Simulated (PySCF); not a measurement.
# Run report: C6H8O2, NMR shielding calculation

System: C6H8O2, SMILES OCC1=COC=CC1.
Method: GIAO HF/STO-3G NMR shielding, non-relativistic, gas phase (PySCF 2.14.0).

The geometry comes from this level: GFN2-xTB. Figures and captions count atoms from 1; the log counts them from 0 in places.

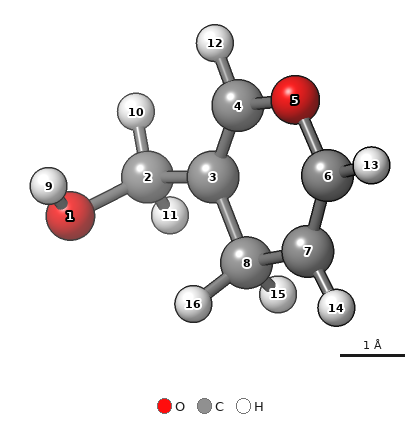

Figure 1. The input geometry (ball-and-stick view, seen at a tilt; atoms are numbered from 1 in the order of the input). Bond lengths as drawn: C–C 1.32 to 1.51 Å, C–H 1.08 to 1.10 Å, C–O 1.36 to 1.41 Å and H–O 0.96 Å.

### Input file
```
{"job": {"kind": "nmr", "xc": "HF", "basis": "STO-3G", "pop": true}, "charge": 0, "multiplicity": 1}
O      2.569797     0.766042    -0.175050
C      1.895826    -0.470310    -0.051412
C      0.412104    -0.295945     0.118078
C     -0.201599    -0.589922     1.257466
O     -1.533650    -0.433333     1.506641
C     -2.268078     0.101527     0.485934
C     -1.785173     0.452479    -0.694862
C     -0.336760     0.285958    -1.054880
H      2.391795     1.293619     0.611412
H      2.306281    -1.051855     0.786190
H      2.107025    -1.000670    -0.984537
H      0.306032    -1.003118     2.117655
H     -3.303599     0.206079     0.771958
H     -2.441474     0.870378    -1.440408
H     -0.231557    -0.371587    -1.928207
H      0.105434     1.249603    -1.337389
```

The first line tells a small driver script what to run in PySCF; the rest is the geometry in Å.

Command:
```bash
OMP_NUM_THREADS=1 python <driver script> task.json out
```

### The program's output
```
final grid: 132640 points
cycle   1  E = -376.5935815843  dE =  2.425e+00  |g| = 5.716e-01  |ddm| = 5.305e+00
cycle   2  E = -376.7077192864  dE = -1.141e-01  |g| = 1.606e-01  |ddm| = 9.375e-01
cycle   3  E = -376.7160316147  dE = -8.312e-03  |g| = 3.764e-02  |ddm| = 2.304e-01
cycle   4  E = -376.7167209833  dE = -6.894e-04  |g| = 6.403e-03  |ddm| = 7.898e-02
cycle   5  E = -376.7167492866  dE = -2.830e-05  |g| = 2.973e-03  |ddm| = 1.470e-02
cycle   6  E = -376.7167547637  dE = -5.477e-06  |g| = 8.837e-04  |ddm| = 6.925e-03
cycle   7  E = -376.7167554631  dE = -6.993e-07  |g| = 2.902e-04  |ddm| = 2.917e-03
cycle   8  E = -376.7167555051  dE = -4.203e-08  |g| = 7.805e-05  |ddm| = 6.544e-04
cycle   9  E = -376.7167555089  dE = -3.853e-09  |g| = 2.775e-05  |ddm| = 1.988e-04
cycle  10  E = -376.7167555095  dE = -5.291e-10  |g| = 1.101e-05  |ddm| = 7.341e-05
converged SCF energy = -376.7167555095

GIAO shielding tensors (ppm)
atom      isotropic    diamagn.    paramagn.     s11        s22        s33       span
  0 O      367.499     373.544      -6.045    330.002    349.940    422.555     92.553
  1 C      190.478     245.371     -54.893    169.462    185.760    216.211     46.749
  2 C      143.680     255.685    -112.005     50.589    158.004    222.446    171.857
  3 C      119.761     256.362    -136.601     29.198    145.778    184.305    155.107
  4 O      306.209     372.296     -66.087    222.326    258.797    437.503    215.176
  5 C      119.591     252.551    -132.959     27.474    141.820    189.480    162.007
  6 C      145.969     252.404    -106.435     49.062    164.760    224.086    175.024
  7 C      220.925     245.491     -24.566    206.669    224.963    231.143     24.474
  8 H       35.367      30.987       4.380     27.037     33.067     45.998     18.961
  9 H       30.996      31.242      -0.246     26.213     29.591     37.184     10.971
 10 H       30.937      30.796       0.141     26.413     28.743     37.654     11.241
 11 H       27.311      32.725      -5.415     24.185     26.328     31.419      7.234
 12 H       27.062      29.210      -2.148     24.383     26.369     30.434      6.051
 13 H       28.426      30.579      -2.152     25.406     29.007     30.867      5.461
 14 H       31.915      32.231      -0.316     25.701     29.516     40.530     14.829
 15 H       31.650      32.351      -0.701     25.097     30.369     39.485     14.388
```

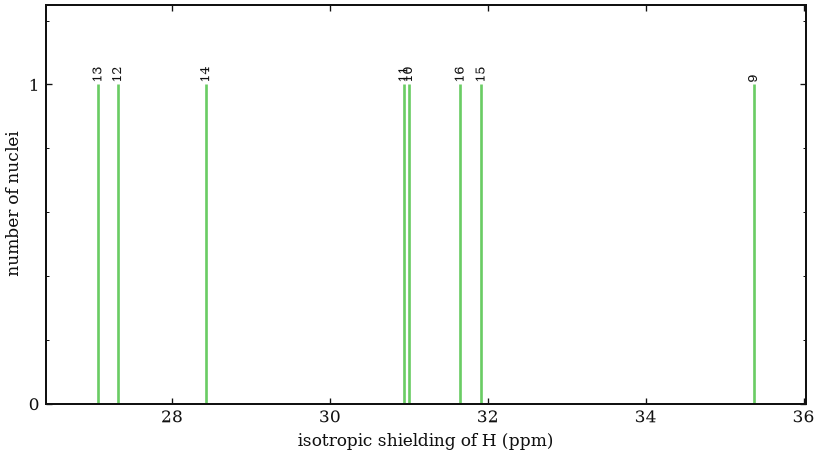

Figure 2. Isotropic shieldings of the hydrogen nuclei in this fixed geometry, labelled by atom number; shielding grows to the right, so chemical shift grows to the left. The least shielded is H13 (27.1 ppm), the most shielded H9 (35.4 ppm).

### Summary

```csv
quantity,value
outcome,converged
total energy,−376.716756 hartree
HOMO,−6.53 eV
LUMO,7.91 eV
dipole moment,0.74 D
"isotropic shielding, O",306.2 to 367.5 ppm
"isotropic shielding, C",119.6 to 220.9 ppm
"isotropic shielding, H",27.1 to 35.4 ppm
hardware,"1 CPU thread, shared host"
wall time,2.2 s
peak memory,0.58 GiB
```

### Notes

Settings chosen away from the usual ones: HF/STO-3G.

Hardware: one thread of Arm Neoverse V1. The machine was shared with other jobs.
